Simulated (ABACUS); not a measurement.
**NaLaMnMoO6: band-structure run (part 1 of 3)**

System: NaLaMnMoO6 (P2₁, 20 atoms in the cell).
Method: Kohn-Sham DFT of a periodic cell, PBE, PseudoDojo NC SR 0.5 PBE standard, spin-polarised (ABACUS 3.10.1).

The structure was built on a prototype by a generator; it need not be a known phase. It belongs to a series of runs on one base structure; here: bands on the converged density.

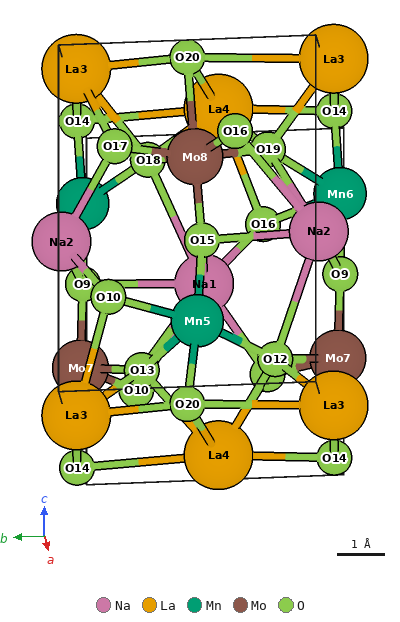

The structure as given in the input (ball-and-stick view of the cell of the calculation, seen at an oblique angle; atoms are numbered from 1 in the order of the input). An atom can appear more than once, as a periodic image.

Input file:
```
INPUT_PARAMETERS
suffix              NaLaMnMoO6
calculation         nscf
basis_type          lcao
pseudo_dir          ./
orbital_dir         ./
symmetry            -1
dft_functional      pbe
ecutwfc             111.0
pseudo_rcut         7
nspin               2
nbands              113
ks_solver           genelpa
smearing_method     fd
smearing_sigma      0.00367493
scf_thr             1e-07
scf_nmax            100
mixing_type         broyden
mixing_beta         0.4
init_chg            file
out_band            1
```

File STRU:
```
ATOMIC_SPECIES
Na 22.9898 Na.upf
La 138.9055 La.upf
Mn 54.9380 Mn.upf
Mo 95.9500 Mo.upf
O 15.9990 O.upf

NUMERICAL_ORBITAL
Na_confined-atom_9au_3s2p1d.orb
La_confined-atom_8au_3s2p2d1f.orb
Mn_confined-atom_7au_3s2p2d1f.orb
Mo_confined-atom_7au_3s2p2d1f.orb
O_confined-atom_6au_2s2p1d.orb

LATTICE_CONSTANT
1.8897261246

LATTICE_VECTORS
5.5573500000 0.0000000000 0.0005300000
0.0000000000 5.5979400000 0.0000000000
-0.0629000000 0.0000000000 8.0246200000

ATOMIC_POSITIONS
Direct

Na
0.0
2
0.7500800000 0.5157200000 0.4992400000 1 1 1 mag 0
0.2499200000 0.0157200000 0.5007600000 1 1 1 mag 0

La
0.0
2
0.2571500000 0.9589600000 0.9993700000 1 1 1 mag 0
0.7428500000 0.4589600000 0.0006300000 1 1 1 mag 0

Mn
0.0
2
0.2476700000 0.4876200000 0.2560700000 1 1 1 mag 4
0.7523300000 0.9876200000 0.7439300000 1 1 1 mag 4

Mo
0.0
2
0.7555900000 0.9966600000 0.2709000000 1 1 1 mag 1
0.2444100000 0.4966600000 0.7291000000 1 1 1 mag 1

O
0.0
12
0.6733500000 0.9783000000 0.4906100000 1 1 1 mag 0
0.0340200000 0.8101700000 0.2772600000 1 1 1 mag 0
0.9335300000 0.2891000000 0.2802600000 1 1 1 mag 0
0.4781700000 0.2096600000 0.1992200000 1 1 1 mag 0
0.5443500000 0.7356300000 0.2007900000 1 1 1 mag 0
0.8295600000 0.0181800000 0.0039200000 1 1 1 mag 0
0.3266500000 0.4783000000 0.5093900000 1 1 1 mag 0
0.9659800000 0.3101700000 0.7227400000 1 1 1 mag 0
0.0664700000 0.7891000000 0.7197400000 1 1 1 mag 0
0.5218300000 0.7096600000 0.8007800000 1 1 1 mag 0
0.4556500000 0.2356300000 0.7992100000 1 1 1 mag 0
0.1704400000 0.5181800000 0.9960800000 1 1 1 mag 0
```

File KPT:
```
K_POINTS
14
Line
0.00000000 0.00000000 0.00000000 6 // G
0.00000000 0.00000000 0.50000000 6 // Y
-0.49734882 0.00000000 0.50556068 6 // H
-0.50000000 0.00000000 0.50000000 6 // C
-0.50000000 0.50000000 0.50000000 6 // E
-0.50265118 0.50000000 0.49443932 6 // M1
-0.50000000 0.50000000 0.00000000 6 // A
-0.50000000 0.00000000 0.00000000 6 // X
-0.50265118 0.00000000 0.49443932 1 // H1
-0.49734882 0.50000000 0.50556068 6 // M
0.00000000 0.50000000 0.50000000 6 // D
0.00000000 0.50000000 0.00000000 1 // Z
0.00000000 0.00000000 0.50000000 6 // Y
0.00000000 0.50000000 0.50000000 1 // D
```

Command:
```bash
OMP_NUM_THREADS=1 mpirun -np 8 abacus > log
```

What the program printed:
```
ABACUS v3.10.1

               Atomic-orbital Based Ab-initio Computation at UStc

 ------------------------------------------------------------------------------------

 READING GENERAL INFORMATION
                           global_out_dir = OUT.NaLaMnMoO6/
                           global_in_card = INPUT
                               pseudo_dir = ./
                              orbital_dir = ./
                                    DSIZE = 8
                                    GSIZE = 1

 READING UNITCELL INFORMATION
                                    ntype = 5
                  lattice constant (Bohr) = 1.88973
              lattice constant (Angstrom) = 1

 READING ATOM TYPE 1
                               atom label = Na
                      L=0, number of zeta = 3
                      L=1, number of zeta = 2
                      L=2, number of zeta = 1
             number of atom for this type = 2
               magnetization of element 1 = 0

 READING ATOM TYPE 2
                               atom label = La
                      L=0, number of zeta = 3
                      L=1, number of zeta = 2
                      L=2, number of zeta = 2
                      L=3, number of zeta = 1
             number of atom for this type = 2
               magnetization of element 2 = 0

 READING ATOM TYPE 3
                               atom label = Mn
                      L=0, number of zeta = 3
                      L=1, number of zeta = 2
                      L=2, number of zeta = 2
                      L=3, number of zeta = 1
             number of atom for this type = 2
               magnetization of element 3 = 4

 READING ATOM TYPE 4
                               atom label = Mo
                      L=0, number of zeta = 3
                      L=1, number of zeta = 2
                      L=2, number of zeta = 2
                      L=3, number of zeta = 1
             number of atom for this type = 2
               magnetization of element 4 = 1

 READING ATOM TYPE 5
                               atom label = O
                      L=0, number of zeta = 2
                      L=1, number of zeta = 2
                      L=2, number of zeta = 1
             number of atom for this type = 12
               magnetization of element 5 = 0

                        TOTAL ATOM NUMBER = 20
DIRECT COORDINATES
    atom                   x                   y                   z     mag                  vx                  vy                  vz
taud_Na1            0.7500800000        0.5157200000        0.4992400000  0.0000        0.0000000000        0.0000000000        0.0000000000
taud_Na2            0.2499200000        0.0157200000        0.5007600000  0.0000        0.0000000000        0.0000000000        0.0000000000
taud_La1            0.2571500000        0.9589600000        0.9993700000  0.0000        0.0000000000        0.0000000000        0.0000000000
taud_La2            0.7428500000        0.4589600000        0.0006300000  0.0000        0.0000000000        0.0000000000        0.0000000000
taud_Mn1            0.2476700000        0.4876200000        0.2560700000  4.0000        0.0000000000        0.0000000000        0.0000000000
taud_Mn2            0.7523300000        0.9876200000        0.7439300000  4.0000        0.0000000000        0.0000000000        0.0000000000
taud_Mo1            0.7555900000        0.9966600000        0.2709000000  1.0000        0.0000000000        0.0000000000        0.0000000000
taud_Mo2            0.2444100000        0.4966600000        0.7291000000  1.0000        0.0000000000        0.0000000000        0.0000000000
taud_O1            0.6733500000        0.9783000000        0.4906100000  0.0000        0.0000000000        0.0000000000        0.0000000000
taud_O2            0.0340200000        0.8101700000        0.2772600000  0.0000        0.0000000000        0.0000000000        0.0000000000
taud_O3            0.9335300000        0.2891000000        0.2802600000  0.0000        0.0000000000        0.0000000000        0.0000000000
taud_O4            0.4781700000        0.2096600000        0.1992200000  0.0000        0.0000000000        0.0000000000        0.0000000000
taud_O5            0.5443500000        0.7356300000        0.2007900000  0.0000        0.0000000000        0.0000000000        0.0000000000
taud_O6            0.8295600000        0.0181800000        0.0039200000  0.0000        0.0000000000        0.0000000000        0.0000000000
taud_O7            0.3266500000        0.4783000000        0.5093900000  0.0000        0.0000000000        0.0000000000        0.0000000000
taud_O8            0.9659800000        0.3101700000        0.7227400000  0.0000        0.0000000000        0.0000000000        0.0000000000
taud_O9            0.0664700000        0.7891000000        0.7197400000  0.0000        0.0000000000        0.0000000000        0.0000000000
taud_O10           0.5218300000        0.7096600000        0.8007800000  0.0000        0.0000000000        0.0000000000        0.0000000000
taud_O11           0.4556500000        0.2356300000        0.7992100000  0.0000        0.0000000000        0.0000000000        0.0000000000
taud_O12           0.1704400000        0.5181800000        0.9960800000  0.0000        0.0000000000        0.0000000000        0.0000000000

                          Volume (Bohr^3) = 1684.68
                             Volume (A^3) = 249.644

 Lattice vectors: (Cartesian coordinate: in unit of a_0)
             +5.55735                  +0            +0.00053
                   +0            +5.59794                  +0
              -0.0629                  +0            +8.02462
 Reciprocal vectors: (Cartesian coordinate: in unit of 2 pi/a_0)
            +0.179942                  -0         +0.00141045
                   -0           +0.178637                  -0
         -1.18846e-05                  -0           +0.124616
 The esolver type has been set to : ksdft_lcao

                PAO radial cut off (Bohr) = 7

 Read in pseudopotential file is Na.upf
                     pseudopotential type = NC
          exchange-correlation functional = PBE
                 nonlocal core correction = 0
                        valence electrons = 9
                                     lmax = 1
                           number of zeta = 3
                     number of projectors = 4
                           L of projector = 0
                           L of projector = 0
                           L of projector = 1
                           L of projector = 1
                PAO radial cut off (Bohr) = 7

 Read in pseudopotential file is La.upf
                     pseudopotential type = NC
          exchange-correlation functional = PBE
                 nonlocal core correction = 1
                        valence electrons = 11
                                     lmax = 3
                           number of zeta = 4
                     number of projectors = 8
                           L of projector = 0
                           L of projector = 0
                           L of projector = 1
                           L of projector = 1
                           L of projector = 2
                           L of projector = 2
                           L of projector = 3
                           L of projector = 3
                PAO radial cut off (Bohr) = 7

 Read in pseudopotential file is Mn.upf
                     pseudopotential type = NC
          exchange-correlation functional = PBE
                 nonlocal core correction = 1
                        valence electrons = 15
                                     lmax = 2
                           number of zeta = 4
                     number of projectors = 6
                           L of projector = 0
                           L of projector = 0
                           L of projector = 1
                           L of projector = 1
                           L of projector = 2
                           L of projector = 2
                PAO radial cut off (Bohr) = 7

 Read in pseudopotential file is Mo.upf
                     pseudopotential type = NC
          exchange-correlation functional = PBE
                 nonlocal core correction = 1
                        valence electrons = 14
                                     lmax = 2
                           number of zeta = 4
                     number of projectors = 6
                           L of projector = 0
                           L of projector = 0
                           L of projector = 1
                           L of projector = 1
                           L of projector = 2
                           L of projector = 2
                PAO radial cut off (Bohr) = 7

 Read in pseudopotential file is O.upf
                     pseudopotential type = NC
          exchange-correlation functional = PBE
                 nonlocal core correction = 1
                        valence electrons = 6
                                     lmax = 2
                           number of zeta = 2
                     number of projectors = 5
                           L of projector = 0
                           L of projector = 0
                           L of projector = 1
                           L of projector = 1
                           L of projector = 2
     initial pseudo atomic orbital number = 118
 The readin total magnetization is 10

 SETUP THE ELECTRONS NUMBER
            electron number of element Na = 9
      total electron number of element Na = 18
            electron number of element La = 11
      total electron number of element La = 22
            electron number of element Mn = 15
      total electron number of element Mn = 30
            electron number of element Mo = 14
      total electron number of element Mo = 28
             electron number of element O = 6
       total electron number of element O = 72
            AUTOSET number of electrons:  = 170
                           occupied bands = 85
                                   NLOCAL = 340
                                   NBANDS = 113
                                   NBANDS = 113
                                   NLOCAL = 340

%%%%%%%%%%%%%%%%%%%%%%%%%%%%%%%%%%%%%%%%%%%%%%%%%%%%%%%%%%%%%%%%%%%%%%%%%%%%%%%%%%%%%%%%%%%%%%%%%%%%%%%%%%
 Warning: the number of valence electrons in pseudopotential > 1 for Na: [Ne] 3s1
 Warning: the number of valence electrons in pseudopotential > 3 for La: [Xe] 5d1 6s2
 Warning: the number of valence electrons in pseudopotential > 7 for Mn: [Ar] 3d5 4s2
 Warning: the number of valence electrons in pseudopotential > 6 for Mo: [Kr] 4d5 5s1
 Pseudopotentials with additional electrons can yield (more) accurate outcomes, but may be less efficient.
 If you're confident that your chosen pseudopotential is appropriate, you can safely ignore this warning.
%%%%%%%%%%%%%%%%%%%%%%%%%%%%%%%%%%%%%%%%%%%%%%%%%%%%%%%%%%%%%%%%%%%%%%%%%%%%%%%%%%%%%%%%%%%%%%%%%%%%%%%%%%

 SETUP THE PLANE WAVE BASIS
 energy cutoff for charge/potential (unit:Ry) = 444
            fft grid for charge/potential = [ 72, 72, 108 ]
                        fft grid division = [ 4, 4, 2 ]
        big fft grid for charge/potential = [ 18, 18, 54 ]
                                     nbxx = 2268
                                     nrxx = 72576

 SETUP PLANE WAVES FOR CHARGE/POTENTIAL
                    number of plane waves = 266131
                         number of sticks = 3921

 PARALLEL PW FOR CHARGE/POTENTIAL
     PROC   COLUMNS(POT)             PW
        1            490          33265
        2            490          33267
        3            490          33267
        4            490          33267
        5            490          33267
        6            490          33267
        7            491          33267
        8            490          33264
 --------------- sum -------------------
        8           3921         266131
                            number of |g| = 28931
                                  max |g| = 40.1623
                                  min |g| = 0

----------- Double Check Mixing Parameters Begin ------------
mixing_type: broyden
mixing_beta: 0.4
mixing_gg0: 1
mixing_gg0_min: 0.1
mixing_beta_mag: 1.6
mixing_gg0_mag: 0
mixing_ndim: 8
----------- Double Check Mixing Parameters End ------------

 SETUP K-POINTS
                                    nspin = 2
                                   nkstot = 69
K-POINTS DIRECT COORDINATES
 KPOINTS    DIRECT_X    DIRECT_Y    DIRECT_Z  WEIGHT
       1  0.00000000  0.00000000  0.00000000  1.0000
       2  0.00000000  0.00000000  0.08333333  1.0000
       3  0.00000000  0.00000000  0.16666667  1.0000
       4  0.00000000  0.00000000  0.25000000  1.0000
       5  0.00000000  0.00000000  0.33333333  1.0000
       6  0.00000000  0.00000000  0.41666667  1.0000
       7  0.00000000  0.00000000  0.50000000  1.0000
       8 -0.08289147  0.00000000  0.50092678  1.0000
       9 -0.16578294  0.00000000  0.50185356  1.0000
      10 -0.24867441  0.00000000  0.50278034  1.0000
      11 -0.33156588  0.00000000  0.50370712  1.0000
      12 -0.41445735  0.00000000  0.50463390  1.0000
      13 -0.49734882  0.00000000  0.50556068  1.0000
      14 -0.49779068  0.00000000  0.50463390  1.0000
      15 -0.49823255  0.00000000  0.50370712  1.0000
      16 -0.49867441  0.00000000  0.50278034  1.0000
      17 -0.49911627  0.00000000  0.50185356  1.0000
      18 -0.49955814  0.00000000  0.50092678  1.0000
      19 -0.50000000  0.00000000  0.50000000  1.0000
      20 -0.50000000  0.08333333  0.50000000  1.0000
      21 -0.50000000  0.16666667  0.50000000  1.0000
      22 -0.50000000  0.25000000  0.50000000  1.0000
      23 -0.50000000  0.33333333  0.50000000  1.0000
      24 -0.50000000  0.41666667  0.50000000  1.0000
      25 -0.50000000  0.50000000  0.50000000  1.0000
      26 -0.50044186  0.50000000  0.49907322  1.0000
      27 -0.50088373  0.50000000  0.49814644  1.0000
      28 -0.50132559  0.50000000  0.49721966  1.0000
      29 -0.50176745  0.50000000  0.49629288  1.0000
      30 -0.50220932  0.50000000  0.49536610  1.0000
[... 39 further k points ...]

           k-point number in this process = 69
       minimum distributed K point number = 69
                             nks(nspin=2) = 138
                          nkstot(nspin=2) = 138
```

The ABACUS run behind this: 20 atoms in its input, one SCF iteration, on 8 MPI ranks of AMD EPYC 7R43 (Zen 3).
